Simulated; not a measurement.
# Run report: C₆H₁₅Al, geometry relaxation (part 3 of 3)

Continued. System: C₆H₁₅Al. Method: RKS PBE-D4/def2-SVP. The geometry: force-field start.

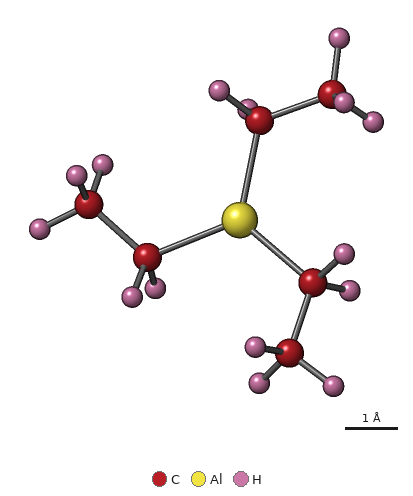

**Figure 1.** The geometry at step 23 of the log (ball-and-stick view, seen at a tilt).

### Trajectory as extended XYZ, continued
```
22
Properties=species:S:1:pos:R:3:forces:R:3 step=18 energy=-13044.46565
C     1.0650   -2.2647   -1.6558   -0.0022  -0.0017  -0.0001
C     1.3769   -0.8559   -1.1273    0.0054   0.0045  -0.0045
Al   -0.0711    0.1017   -0.1667    0.0106  -0.0017   0.0030
C    -1.8615   -0.7253    0.0531   -0.0369  -0.0142  -0.0011
C    -2.6475   -0.3565    1.3238    0.0171   0.0138   0.0119
C     0.2784    1.9427    0.4861   -0.0121   0.0470   0.0033
C     1.7296    2.2787    0.8724    0.0181  -0.0391  -0.0057
H     1.9269   -2.7304   -2.1815   -0.0002   0.0010  -0.0006
H     0.7766   -2.9583   -0.8376    0.0003  -0.0003  -0.0017
H     0.2169   -2.2592   -2.3729    0.0015  -0.0014   0.0003
H     2.2615   -0.8817   -0.4472   -0.0018  -0.0009   0.0001
H     1.7114   -0.1919   -1.9601    0.0003  -0.0025   0.0022
H    -2.4518   -0.4305   -0.8498    0.0176  -0.0117   0.0130
H    -1.7623   -1.8312   -0.0391    0.0017   0.0179  -0.0006
H    -2.7783    0.7422    1.4276    0.0006  -0.0208  -0.0041
H    -3.6645   -0.8052    1.3467    0.0027   0.0011  -0.0016
H    -2.1280   -0.7000    2.2448   -0.0167   0.0141  -0.0204
H    -0.0499    2.6163   -0.3451   -0.0025  -0.0212   0.0301
H    -0.4166    2.1875    1.3220    0.0148  -0.0122  -0.0213
H     2.0664    1.6914    1.7545    0.0020   0.0198  -0.0288
H     1.8704    3.3508    1.1306   -0.0009  -0.0008   0.0030
H     2.4421    2.0493    0.0504   -0.0192   0.0092   0.0233
22
Properties=species:S:1:pos:R:3:forces:R:3 step=20 energy=-13044.47171
C     1.0718   -2.2547   -1.6696   -0.0022  -0.0003   0.0029
C     1.3868   -0.8583   -1.1102   -0.0006   0.0017  -0.0143
Al   -0.0583    0.0762   -0.1229    0.0219  -0.0065   0.0174
C    -1.8455   -0.7596    0.0774   -0.0941  -0.0156  -0.0017
C    -2.7018   -0.3069    1.2758    0.0551   0.0219   0.0159
C     0.2840    1.9008    0.5758   -0.0264   0.1181   0.0066
C     1.7550    2.2871    0.8257    0.0344  -0.0901  -0.0156
H     1.9290   -2.7066   -2.2147   -0.0016   0.0029   0.0012
H     0.7924   -2.9681   -0.8652    0.0010   0.0024  -0.0050
H     0.2164   -2.2334   -2.3778    0.0038  -0.0020   0.0013
H     2.2760   -0.8990   -0.4370   -0.0041   0.0018   0.0011
H     1.7151   -0.1748   -1.9299    0.0009  -0.0066   0.0038
H    -2.3928   -0.5478   -0.8770    0.0418  -0.0250   0.0633
H    -1.7265   -1.8691    0.0753   -0.0051   0.0610  -0.0004
H    -2.8556    0.7951    1.2855    0.0143  -0.0671  -0.0072
H    -3.7114   -0.7725    1.2837    0.0056   0.0008   0.0005
H    -2.2234   -0.5663    2.2474   -0.0367   0.0248  -0.0761
H    -0.1627    2.5933   -0.1867    0.0480  -0.0747   0.1008
H    -0.3325    2.0781    1.4907    0.0661  -0.0223  -0.0957
H     2.2066    1.6822    1.6458   -0.0474   0.0650  -0.0943
H     1.8779    3.3546    1.1112    0.0000  -0.0062   0.0058
H     2.3901    2.1195   -0.0747   -0.0746   0.0160   0.0899
22
Properties=species:S:1:pos:R:3:forces:R:3 step=21 energy=-13044.47542
C     1.0748   -2.2516   -1.6779   -0.0030  -0.0009   0.0018
C     1.3919   -0.8618   -1.1040    0.0057  -0.0058   0.0058
Al   -0.0453    0.0552   -0.0894   -0.0031   0.0272  -0.0450
C    -1.8347   -0.7784    0.0939   -0.0865  -0.0443   0.0190
C    -2.7273   -0.2753    1.2438    0.0523   0.0419   0.0224
C     0.2900    1.8748    0.6260   -0.0508   0.1144   0.0400
C     1.7609    2.2941    0.8027    0.0763  -0.0954  -0.0236
H     1.9279   -2.6944   -2.2367   -0.0017   0.0025   0.0006
H     0.8047   -2.9756   -0.8800   -0.0001  -0.0021  -0.0032
H     0.2126   -2.2234   -2.3777    0.0041  -0.0019   0.0022
H     2.2874   -0.9085   -0.4398    0.0049  -0.0019  -0.0030
H     1.7107   -0.1676   -1.9184   -0.0044   0.0007   0.0079
H    -2.3546   -0.6162   -0.8848    0.0507  -0.0204   0.0562
H    -1.7113   -1.8868    0.1484   -0.0074   0.0717  -0.0102
H    -2.8874    0.8253    1.1946    0.0143  -0.0827   0.0033
H    -3.7337   -0.7474    1.2461    0.0002   0.0018   0.0019
H    -2.2746   -0.4833    2.2397   -0.0374   0.0236  -0.0756
H    -0.2172    2.5755   -0.0892    0.0413  -0.0923   0.0873
H    -0.2767    2.0135    1.5799    0.0602  -0.0199  -0.1118
H     2.2741    1.6765    1.5763   -0.0490   0.0810  -0.0950
H     1.8722    3.3560    1.1134    0.0079  -0.0161   0.0026
H     2.3463    2.1691   -0.1382   -0.0744   0.0192   0.1166
22
Properties=species:S:1:pos:R:3:forces:R:3 step=22 energy=-13044.47747
C     1.0781   -2.2514   -1.6829   -0.0011   0.0025  -0.0020
C     1.3943   -0.8634   -1.1036   -0.0111   0.0100  -0.0257
Al   -0.0468    0.0554   -0.0960    0.0304  -0.0303   0.0810
C    -1.8286   -0.7923    0.1065   -0.0763  -0.0302  -0.0425
C    -2.7446   -0.2468    1.2177    0.0507   0.0553   0.0276
C     0.2943    1.8561    0.6650   -0.0759   0.1155   0.0040
C     1.7647    2.2971    0.7867    0.0858  -0.0832  -0.0325
H     1.9318   -2.6912   -2.2434   -0.0025   0.0020   0.0026
H     0.8081   -2.9792   -0.8884   -0.0004   0.0022  -0.0012
H     0.2164   -2.2208   -2.3831    0.0030  -0.0031   0.0008
H     2.2885   -0.9125   -0.4376   -0.0098   0.0067   0.0046
H     1.7152   -0.1671   -1.9151    0.0093  -0.0059  -0.0037
H    -2.3326   -0.6842   -0.8887    0.0332  -0.0268   0.0839
H    -1.6910   -1.8960    0.2137   -0.0051   0.0949  -0.0121
H    -2.9172    0.8487    1.1142    0.0195  -0.1012   0.0089
H    -3.7454   -0.7308    1.2263    0.0009   0.0026   0.0044
H    -2.3057   -0.4018    2.2299   -0.0379   0.0207  -0.0978
H    -0.2632    2.5707    0.0017    0.0726  -0.0864   0.1024
H    -0.2298    1.9480    1.6495    0.0692  -0.0241  -0.1351
H     2.3293    1.6595    1.5082   -0.0835   0.1009  -0.1127
H     1.8696    3.3485    1.1354    0.0168  -0.0365  -0.0051
H     2.3056    2.2231   -0.1871   -0.0879   0.0146   0.1501
22
Properties=species:S:1:pos:R:3:forces:R:3 step=23 energy=-13044.47992
C     1.0780   -2.2510   -1.6851    0.0033  -0.0005   0.0003
C     1.3949   -0.8647   -1.1022   -0.0051  -0.0044   0.0013
Al   -0.0401    0.0452   -0.0778   -0.0004   0.0149  -0.0163
C    -1.8268   -0.7963    0.1117   -0.0465  -0.0347  -0.0313
C    -2.7526   -0.2381    1.2068    0.0362   0.0449   0.0331
C     0.2984    1.8488    0.6773   -0.0672   0.0864   0.0271
C     1.7660    2.3012    0.7801    0.0827  -0.0662  -0.0277
H     1.9311   -2.6888   -2.2478   -0.0020   0.0004   0.0011
H     0.8094   -2.9811   -0.8922    0.0003   0.0003  -0.0019
H     0.2155   -2.2192   -2.3841    0.0011   0.0010   0.0016
H     2.2910   -0.9153   -0.4389    0.0031  -0.0015  -0.0013
H     1.7133   -0.1653   -1.9121   -0.0038   0.0003   0.0051
H    -2.3211   -0.7044   -0.8895    0.0427  -0.0122   0.0755
H    -1.6877   -1.8975    0.2345   -0.0115   0.0668  -0.0045
H    -2.9278    0.8546    1.0860    0.0145  -0.0792   0.0053
H    -3.7518   -0.7254    1.2162    0.0009   0.0032   0.0033
H    -2.3202   -0.3753    2.2237   -0.0339   0.0137  -0.0782
H    -0.2773    2.5631    0.0309    0.0676  -0.0890   0.0819
H    -0.2101    1.9264    1.6701    0.0550  -0.0071  -0.0995
H     2.3493    1.6577    1.4799   -0.0732   0.0839  -0.0907
H     1.8699    3.3473    1.1445    0.0079  -0.0298  -0.0076
H     2.2893    2.2479   -0.2034   -0.0715   0.0087   0.1236
22
Properties=species:S:1:pos:R:3:forces:R:3 step=25 energy=-13044.48439
C     1.0770   -2.2499   -1.6943   -0.0011  -0.0020  -0.0017
C     1.3979   -0.8710   -1.0969    0.0015   0.0066   0.0011
Al   -0.0300    0.0328   -0.0580   -0.0067  -0.0005  -0.0039
C    -1.8155   -0.8116    0.1316   -0.0071  -0.0121  -0.0139
C    -2.7749   -0.2062    1.1699    0.0121   0.0138   0.0094
C     0.3099    1.8233    0.7257   -0.0192   0.0179   0.0127
C     1.7677    2.3118    0.7606    0.0245  -0.0137  -0.0034
H     1.9275   -2.6825   -2.2649   -0.0008   0.0001   0.0002
H     0.8097   -2.9887   -0.9092   -0.0001  -0.0002   0.0002
H     0.2123   -2.2085   -2.3902    0.0007   0.0002   0.0015
H     2.2976   -0.9297   -0.4391    0.0002  -0.0010  -0.0007
H     1.7128   -0.1623   -1.9001   -0.0003  -0.0021   0.0017
H    -2.2808   -0.7831   -0.8850    0.0101  -0.0039   0.0311
H    -1.6669   -1.9018    0.3180   -0.0084   0.0322   0.0012
H    -2.9617    0.8736    0.9832    0.0084  -0.0334   0.0004
H    -3.7676   -0.7066    1.1840    0.0010   0.0024   0.0000
H    -2.3665   -0.2785    2.2014   -0.0112   0.0038  -0.0315
H    -0.3207    2.5382    0.1402    0.0219  -0.0223   0.0244
H    -0.1426    1.8532    1.7456    0.0250   0.0003  -0.0361
H     2.4080    1.6574    1.3920   -0.0269   0.0249  -0.0278
H     1.8680    3.3427    1.1655    0.0017  -0.0099  -0.0058
H     2.2293    2.3173   -0.2513   -0.0253  -0.0010   0.0408
22
Properties=species:S:1:pos:R:3:forces:R:3 step=26 energy=-13044.48564
C     1.0745   -2.2470   -1.7019    0.0011   0.0008   0.0014
C     1.4009   -0.8742   -1.0928    0.0007   0.0044  -0.0066
Al   -0.0226    0.0228   -0.0424   -0.0004  -0.0037   0.0106
C    -1.8056   -0.8256    0.1481   -0.0200  -0.0200  -0.0292
C    -2.7914   -0.1813    1.1375    0.0167   0.0212   0.0164
C     0.3201    1.8016    0.7660   -0.0384   0.0383   0.0047
C     1.7683    2.3197    0.7457    0.0318  -0.0250  -0.0105
H     1.9214   -2.6757   -2.2807   -0.0014   0.0009   0.0011
H     0.8095   -2.9928   -0.9226    0.0002   0.0016  -0.0010
H     0.2065   -2.1971   -2.3931    0.0006  -0.0005   0.0012
H     2.3036   -0.9405   -0.4399   -0.0023  -0.0010   0.0006
H     1.7134   -0.1587   -1.8909    0.0012  -0.0033   0.0005
H    -2.2497   -0.8518   -0.8788    0.0170  -0.0036   0.0582
H    -1.6503   -1.9047    0.3904   -0.0124   0.0503  -0.0068
H    -2.9859    0.8868    0.8950    0.0150  -0.0528   0.0088
H    -3.7791   -0.6914    1.1557    0.0015   0.0037   0.0035
H    -2.4029   -0.1994    2.1799   -0.0181   0.0038  -0.0569
H    -0.3539    2.5184    0.2310    0.0494  -0.0449   0.0448
H    -0.0841    1.7945    1.8077    0.0321   0.0043  -0.0616
H     2.4521    1.6608    1.3268   -0.0507   0.0473  -0.0449
H     1.8657    3.3410    1.1754    0.0101  -0.0159  -0.0070
H     2.1803    2.3644   -0.2874   -0.0338  -0.0058   0.0727
22
Properties=species:S:1:pos:R:3:forces:R:3 step=27 energy=-13044.48659
C     1.0737   -2.2457   -1.7030    0.0007   0.0004  -0.0006
C     1.4019   -0.8746   -1.0914   -0.0027   0.0063  -0.0104
Al   -0.0215    0.0212   -0.0399    0.0065  -0.0041   0.0210
C    -1.8032   -0.8292    0.1518   -0.0151  -0.0008  -0.0076
C    -2.7956   -0.1751    1.1278    0.0098   0.0023  -0.0059
C     0.3231    1.7959    0.7771   -0.0064   0.0117  -0.0042
C     1.7678    2.3217    0.7410   -0.0091  -0.0070  -0.0035
H     1.9197   -2.6740   -2.2833   -0.0003  -0.0002   0.0001
H     0.8085   -2.9926   -0.9250   -0.0006  -0.0005   0.0006
H     0.2052   -2.1935   -2.3934    0.0006  -0.0009   0.0006
H     2.3044   -0.9434   -0.4386   -0.0013   0.0002   0.0027
H     1.7153   -0.1581   -1.8883    0.0019  -0.0027   0.0005
H    -2.2424   -0.8710   -0.8752    0.0040  -0.0041   0.0224
H    -1.6466   -1.9037    0.4097   -0.0041   0.0254  -0.0029
H    -2.9921    0.8880    0.8699    0.0075  -0.0233   0.0033
H    -3.7817   -0.6882    1.1483   -0.0003   0.0022   0.0032
H    -2.4121   -0.1776    2.1709   -0.0054   0.0021  -0.0208
H    -0.3612    2.5133    0.2602    0.0177  -0.0130   0.0171
H    -0.0644    1.7779    1.8236    0.0138  -0.0016  -0.0251
H     2.4622    1.6614    1.3041   -0.0151   0.0149  -0.0119
H     1.8663    3.3390    1.1788    0.0102  -0.0057  -0.0014
H     2.1635    2.3782   -0.2961   -0.0124  -0.0014   0.0226
```

This output came from the following input.

### Input
```yaml
crystal:
  periodic: [false, false, false]
  atoms:
    - {symbol: C, position_ang: [0.956000, -2.332700, -1.533200]}
    - {symbol: C, position_ang: [1.372500, -0.872500, -1.252500]}
    - {symbol: Al, position_ang: [-0.107900, 0.232400, -0.439200]}
    - {symbol: C, position_ang: [-1.799800, -0.553300, -0.065900]}
    - {symbol: C, position_ang: [-2.195800, -0.539800, 1.406900]}
    - {symbol: C, position_ang: [0.292200, 2.139800, 0.096000]}
    - {symbol: C, position_ang: [1.445300, 2.206800, 1.122000]}
    - {symbol: H, position_ang: [1.777400, -2.849200, -2.006500]}
    - {symbol: H, position_ang: [0.599900, -2.775700, -0.563700]}
    - {symbol: H, position_ang: [0.057000, -2.271100, -2.233200]}
    - {symbol: H, position_ang: [2.226600, -0.898900, -0.529500]}
    - {symbol: H, position_ang: [1.716400, -0.371800, -2.178000]}
    - {symbol: H, position_ang: [-2.685300, 0.043300, -0.638400]}
    - {symbol: H, position_ang: [-1.909500, -1.601900, -0.405900]}
    - {symbol: H, position_ang: [-2.207500, 0.499100, 1.799800]}
    - {symbol: H, position_ang: [-3.194000, -0.943200, 1.613300]}
    - {symbol: H, position_ang: [-1.435500, -1.091700, 1.994300]}
    - {symbol: H, position_ang: [0.559600, 2.714100, -0.797400]}
    - {symbol: H, position_ang: [-0.630600, 2.548700, 0.536700]}
    - {symbol: H, position_ang: [1.103500, 1.664500, 2.051200]}
    - {symbol: H, position_ang: [1.572500, 3.273700, 1.373200]}
    - {symbol: H, position_ang: [2.377700, 1.749200, 0.678700]}
basis:
  gaussian: {orbitals: def2-SVP}
hamiltonian: {xc: pbe, dispersion: d4}
relax: {f_tol: 0.03, max_steps: 200}
```

Launch command:
```bash
dft run in.yaml --threads 2 --pin off --events-out ev --progress --plain --max-ram 22528MiB --backend cuda --devices 0, --max-vram 18GiB
```

### Results in brief

| quantity | value |
| --- | --- |
| outcome | converged |
| total energy | −13044.4866 eV |
| mean-field energy | −13044.0493 eV |
| dispersion energy | −0.4374 eV |
| SCF solution under orbital rotations | stable |
| largest force (length of the vector) at the end | 0.029 eV/Å |
| dipole moment | 0.04 D |
| hardware | 2 CPU threads and a GPU, shared host |
| wall time | 24 s (CPU time 33 s) |
| peak memory | 0.87 GiB |
